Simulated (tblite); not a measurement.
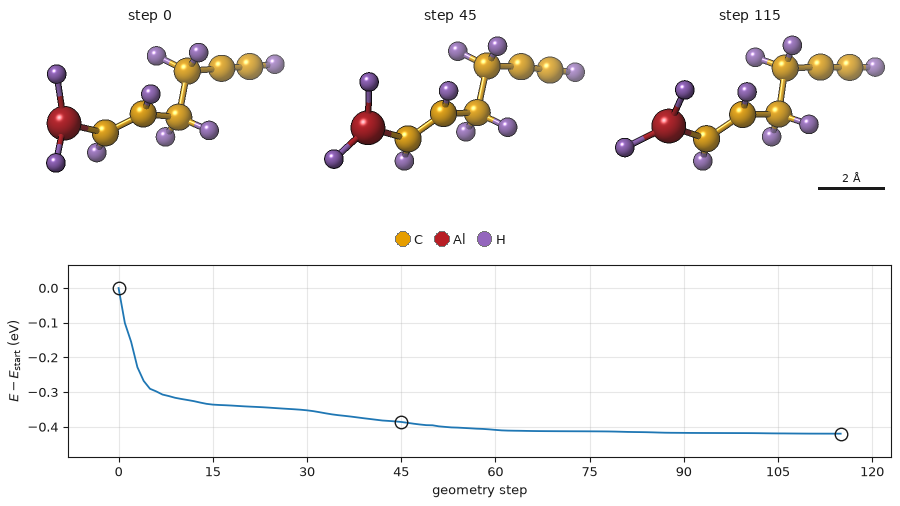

Frames of a relaxation of C$_{6}$H$_{9}$Al, marked on the history of the run. Style: ball-and-stick. Shown from a free direction.

Computed with GFN2-xTB geometry optimisation, gas phase in tblite. 

Question: What happens along the run?

Answer: An H atom moves most after the best rigid fit: 1.19 Å. By element the largest moves are H 1.19 Å, Al 0.21 Å, C 0.20 Å. Some distances before and after: Al–H 1.623 → 1.554 Å, C–C 1.306 → 1.340 Å, C–H 1.122 → 1.093 Å, C–C 1.513 → 1.538 Å. Among the angles between lasting bonds that change: C–Al–H 117.6° → 128.1°, Al–C–H 121.6° → 131.9°, C–C–Al 116.3° → 110.7°. Among other motions, groups turn about Al–C by about 60°. Over 115 geometry steps the energy falls by 0.420 eV. From step 0 to 45: an H atom moves most (0.74 Å), energy −0.386 eV. From step 45 to 115: an H atom moves most (0.61 Å), energy −0.034 eV.

```json
{"step": "0", "E − E(0), eV": "0.0000"}
{"step": "1", "E − E(0), eV": "-0.1006"}
{"step": "2", "E − E(0), eV": "-0.1550"}
{"step": "3", "E − E(0), eV": "-0.2282"}
{"step": "4", "E − E(0), eV": "-0.2676"}
{"step": "5", "E − E(0), eV": "-0.2902"}
{"step": "6", "E − E(0), eV": "-0.2978"}
{"step": "7", "E − E(0), eV": "-0.3069"}
{"step": "8", "E − E(0), eV": "-0.3112"}
{"step": "9", "E − E(0), eV": "-0.3162"}
{"step": "10", "E − E(0), eV": "-0.3196"}
{"step": "16", "E − E(0), eV": "-0.3369"}
{"step": "21", "E − E(0), eV": "-0.3417"}
{"step": "27", "E − E(0), eV": "-0.3482"}
{"step": "32", "E − E(0), eV": "-0.3577"}
{"step": "38", "E − E(0), eV": "-0.3727"}
{"step": "43", "E − E(0), eV": "-0.3828"}
{"step": "49", "E − E(0), eV": "-0.3950"}
{"step": "54", "E − E(0), eV": "-0.4021"}
{"step": "60", "E − E(0), eV": "-0.4087"}
{"step": "65", "E − E(0), eV": "-0.4116"}
{"step": "71", "E − E(0), eV": "-0.4126"}
{"step": "76", "E − E(0), eV": "-0.4129"}
{"step": "82", "E − E(0), eV": "-0.4148"}
{"step": "87", "E − E(0), eV": "-0.4168"}
{"step": "93", "E − E(0), eV": "-0.4176"}
{"step": "98", "E − E(0), eV": "-0.4178"}
{"step": "104", "E − E(0), eV": "-0.4187"}
{"step": "109", "E − E(0), eV": "-0.4193"}
{"step": "115", "E − E(0), eV": "-0.4196"}
```

The GFN2-xTB geometry optimisation behind this (16 atoms in its input) took 5.8 s (wall time) on one thread of Intel Xeon at 2.5 GHz, with a peak memory of 0.18 GiB. The host was shared with other jobs, which can slow a run.
